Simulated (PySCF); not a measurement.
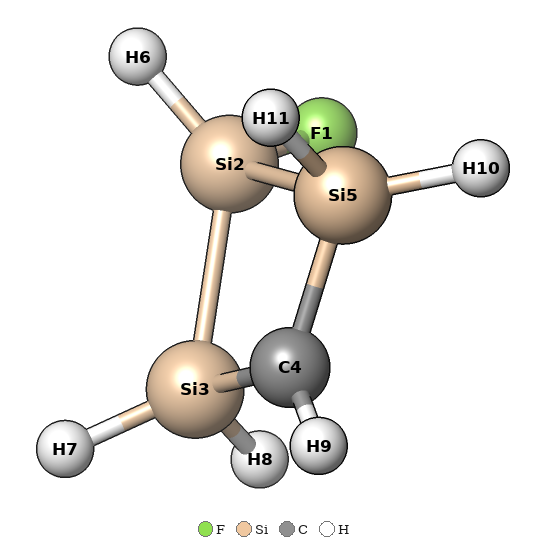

The species is neutral and a spin doublet. The computed structure is the end point of a GFN2-xTB optimisation. No frequency run is at hand to confirm it as a minimum. Method: UKS B3LYP, pcH-1 on C F H Si, non-relativistic (PySCF 2.14.0). Fermi-contact and spin-dipolar terms alone, no spin-orbit part.

> Which nucleus has the largest dipolar (anisotropic) hyperfine coupling?

13C at C4: principal values −68.3, −67.1, 135.3 MHz.

List the isotropic and dipolar parts for the nuclei with the largest dipolar parts, one of each equivalent set.

```json
{"atom": "C4", "isotope": "13C", "a_iso (MHz)": "75.4", "dipolar part (MHz)": "−68.3, −67.1, 135.3"}
{"atom": "H9", "isotope": "1H", "a_iso (MHz)": "−50.8", "dipolar part (MHz)": "−32.6, −1.2, 33.8"}
{"atom": "F1", "isotope": "19F", "a_iso (MHz)": "−4.8", "dipolar part (MHz)": "−6.4, −1.7, 8.1"}
{"atom": "H7", "isotope": "1H", "a_iso (MHz)": "49.8", "dipolar part (MHz)": "−3.0, −1.6, 4.6"}
{"atom": "H11", "isotope": "1H", "a_iso (MHz)": "115.2", "dipolar part (MHz)": "−3.2, −1.4, 4.5"}
{"atom": "H8", "isotope": "1H", "a_iso (MHz)": "104.5", "dipolar part (MHz)": "−3.1, −1.4, 4.5"}
{"atom": "H10", "isotope": "1H", "a_iso (MHz)": "49.9", "dipolar part (MHz)": "−2.9, −1.6, 4.5"}
{"atom": "Si2", "isotope": "29Si", "a_iso (MHz)": "3.7", "dipolar part (MHz)": "−4.4, 0.8, 3.6"}
```

The geometry is semi-empirical. Around Si such bond lengths and angles can be off by a tenth of an ångström or more and by several degrees, and values that hang on the shape move with them.

Timing: the PySCF run behind this (11 atoms in its input) needed 38 s on one thread of Arm Neoverse V2, with a peak memory of 0.79 GiB. The host was shared with other jobs.
